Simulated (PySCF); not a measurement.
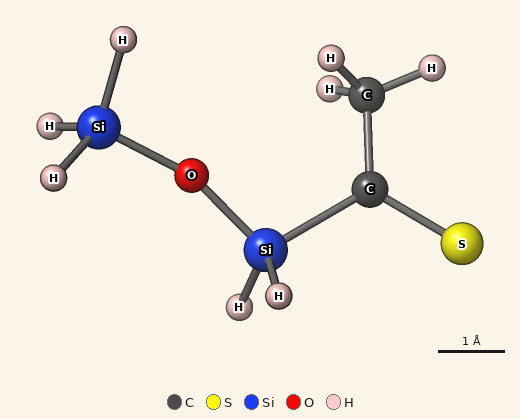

Fig. 1: The structure as given in the input (ball-and-stick view, seen at a tilt). Bond lengths as drawn: C–C 1.48 Å, C–H 1.09 Å, C–S 1.63 Å, C–Si 1.90 Å, H–Si 1.46 Å and O–Si 1.62 Å.

Run report: C2H8OSSi2, excited-state calculation

System: C2H8OSSi2, SMILES CC(=S)[SiH2]O[SiH3].
Method: TDDFT BHandHLYP/cc-pVDZ, vertical, gas phase, core orbitals frozen in the response (PySCF 2.14.0).

The geometry comes from this level: GFN2-xTB. It belongs to a series of runs on one base structure; here: BHandHLYP/cc-pVDZ; 25 states; grid level 1; conv 1e-07.

**Log**
```
final grid: 54456 points
cycle   1  E = -1133.2600460968  dE =  6.764e-01  |g| = 7.257e-01  |ddm| = 6.394e+00
cycle   2  E = -1133.1998590254  dE =  6.019e-02  |g| = 9.283e-01  |ddm| = 2.239e+00
cycle   3  E = -1133.3747516686  dE = -1.749e-01  |g| = 6.926e-02  |ddm| = 1.198e+00
cycle   4  E = -1133.3755785737  dE = -8.269e-04  |g| = 5.162e-02  |ddm| = 1.836e-01
cycle   5  E = -1133.3762455617  dE = -6.670e-04  |g| = 1.164e-02  |ddm| = 9.190e-02
cycle   6  E = -1133.3762893893  dE = -4.383e-05  |g| = 2.106e-03  |ddm| = 2.838e-02
cycle   7  E = -1133.3762910241  dE = -1.635e-06  |g| = 6.851e-04  |ddm| = 5.966e-03
cycle   8  E = -1133.3762912440  dE = -2.199e-07  |g| = 2.315e-04  |ddm| = 2.124e-03
cycle   9  E = -1133.3762912680  dE = -2.397e-08  |g| = 7.872e-05  |ddm| = 6.753e-04
converged SCF energy = -1133.3762912680

Static polarisability (au): isotropic 82.161, principal 62.745 77.462 106.275

Singlet excitations
state   eV       nm        f      main configurations
  1   2.3039    538.1   0.00008   H->L 0.99
  2   5.5997    221.4   0.00199   H-3->L 0.36, H-4->L 0.31, H-2->L 0.28
  3   5.6478    219.5   0.15749   H-1->L 0.82, H->L+1 0.08
  4   6.6378    186.8   0.09623   H->L+1 0.71, H-1->L 0.12, H->L+3 0.10
  5   7.0083    176.9   0.05482   H-2->L 0.46, H-3->L 0.42
  6   7.2196    171.7   0.00904   H-6->L 0.65, H-4->L 0.13, H-2->L 0.12
  7   7.3968    167.6   0.04252   H->L+2 0.77
  8   7.7997    159.0   0.01968   H->L+3 0.76, H->L+1 0.10
  9   7.8563    157.8   0.00067   H-4->L 0.49, H-3->L 0.14, H-6->L 0.14
 10   7.9740    155.5   0.00768   H-1->L+1 0.43, H-2->L+1 0.27, H-3->L+1 0.18
 11   8.1011    153.0   0.00927   H->L+9 0.34, H->L+7 0.23, H->L+10 0.14
 12   8.3001    149.4   0.00461   H-3->L+1 0.39, H-2->L+1 0.29, H-4->L+1 0.14
 13   8.3744    148.1   0.00210   H-1->L+1 0.33, H-2->L+1 0.24, H-3->L+1 0.20
 14   8.4088    147.4   0.04067   H->L+4 0.55, H->L+7 0.21
 15   8.5516    145.0   0.03836   H-5->L 0.83
 16   8.6219    143.8   0.02040   H->L+5 0.59, H->L+8 0.18
 17   8.9510    138.5   0.04689   H->L+6 0.24, H->L+4 0.21, H-1->L+2 0.13
 18   8.9883    137.9   0.01133   H-1->L+2 0.64
 19   9.1765    135.1   0.02181   H->L+8 0.37, H->L+5 0.23, H->L+6 0.20
 20   9.3330    132.8   0.00241   H-7->L 0.56, H-11->L 0.21
 21   9.3834    132.1   0.01040   H->L+8 0.24, H->L+9 0.21, H->L+7 0.16
 22   9.4160    131.7   0.00772   H-5->L+1 0.24, H-3->L+3 0.17, H-1->L+3 0.14
 23   9.5152    130.3   0.08754   H-4->L+1 0.36, H-2->L+3 0.11, H-3->L+3 0.10
 24   9.5963    129.2   0.02581   H-1->L+3 0.50, H-5->L+1 0.14, H-2->L+2 0.09
 25   9.6933    127.9   0.04878   H-8->L 0.52, H-9->L 0.24, H-10->L 0.10

Triplet excitations (Tamm-Dancoff, eV): 1.7677 2.9778 4.9071 6.2740 6.5336
```

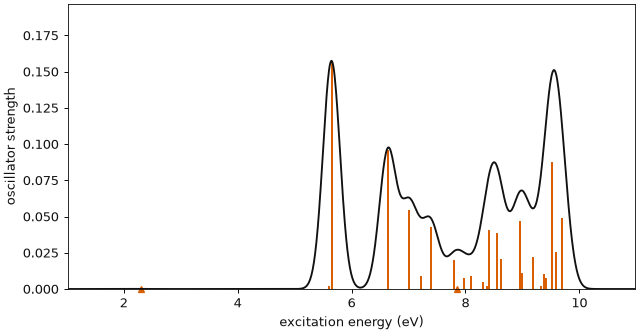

Fig. 2: Computed excitations as sticks (degenerate states added up, dark ones marked on the axis), with a Gaussian envelope of 0.35 eV full width at half maximum, scaled to the tallest. Of the 25 states the lowest lies at 2.30 eV (f = 0.000); the strongest line is at 5.65 eV, or 220 nm (f = 0.157).

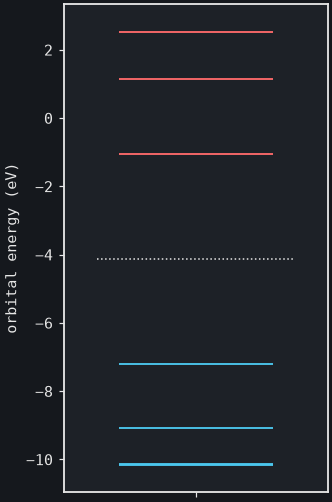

Fig. 3: Orbital energies near the frontier; the dotted line parts filled from empty levels, and levels within 0.02 eV of each other stand side by side. Highest filled −7.19 eV, lowest empty −1.07 eV, 6.12 eV apart.

This output came from the following input.

**Input file**
```
{"job": {"kind": "uv", "xc": "BHandHLYP", "basis": "cc-pVDZ", "nstates": 25, "ntriplets": 5, "tda": false, "grid": 1, "scf": {"conv": 1e-07}}, "charge": 0, "multiplicity": 1}
C     -1.893768    -0.320893     0.567199
C     -1.652456     1.050057     0.051126
S     -2.845165     2.159240     0.019896
Si     0.052785     1.538732    -0.627649
O      1.060319     0.355388    -0.186293
Si     2.402724    -0.537477     0.009605
H     -1.812189    -1.028897    -0.259518
H     -1.118410    -0.585644     1.285983
H     -2.878129    -0.413427     1.022506
H      0.492008     2.784168    -0.010732
H     -0.007079     1.590828    -2.086112
H      2.504437    -1.394572    -1.168563
H      2.157946    -1.293409     1.235876
H      3.536298     0.375458     0.124511
```

The first line tells a small driver script what to run in PySCF; the rest is the geometry in Å.

Command:
```bash
OMP_NUM_THREADS=1 python <driver script> task.json out
```

**Results in brief**

| quantity | value |
| --- | --- |
| outcome | converged |
| total energy | −1133.376291 hartree |
| HOMO | −7.19 eV |
| LUMO | −1.07 eV |
| dipole moment | 2.77 D |
| mean polarisability | 82.16 a.u. |
| lowest singlet excitation | 2.30 eV |
| hardware | 1 CPU thread, shared host |
| wall time | 23 s |
| peak memory | 0.7 GiB |

**Notes**

Settings chosen away from the usual ones: BHandHLYP/cc-pVDZ; 25 states; grid level 1; conv 1e-07.

Hardware: one thread of Arm Neoverse V1. The machine was shared with other jobs.
